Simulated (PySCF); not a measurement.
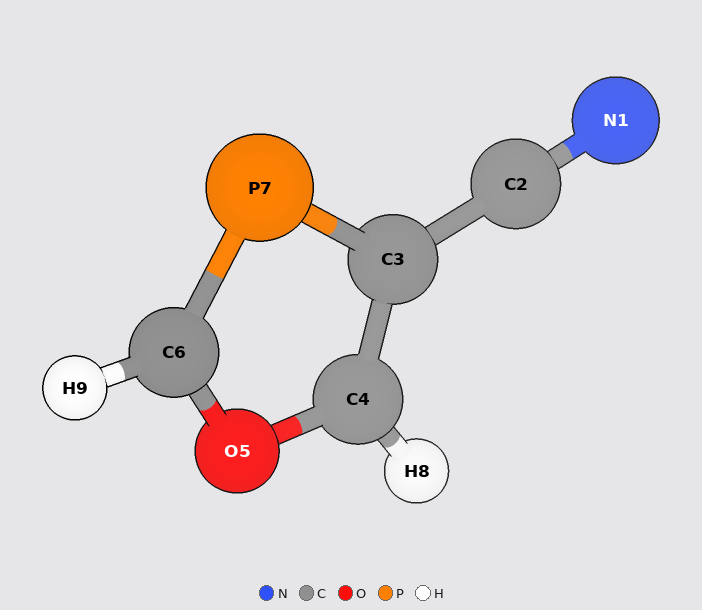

The computed structure is the end point of a GFN2-xTB optimisation. No frequency run is at hand to confirm it as a minimum. Properties computed with B3LYP/pcJ-1 indirect spin-spin coupling, non-relativistic, gas phase (PySCF 2.14.0). Isotopes: 13C, 1H, 15N, 17O, 31P.

Give the spin–spin coupling constants of these pairs, with the number of bonds between them: C6/P7, C3/H8, C4/C6, C2/H8, C2/O5, C6/H8.

| pair | bonds apart | J (Hz) |
| --- | --- | --- |
| C6, P7 | 1 | −75.6 |
| C3, H8 | 2 | 10.7 |
| C4, C6 | 2 | 5.0 |
| C2, H8 | 3 | 2.9 |
| C2, O5 | 3 | −1.9 |
| C6, H8 | 3 | 11.9 |

The geometry is semi-empirical. Around P such bond lengths and angles can be off by a tenth of an ångström or more and by several degrees, and values that hang on the shape move with them.

Time and hardware: the B3LYP/pcJ-1 indirect spin-spin coupling run behind this (9 atoms in its input) needed 93 s (wall time) on one thread (processor not recorded).
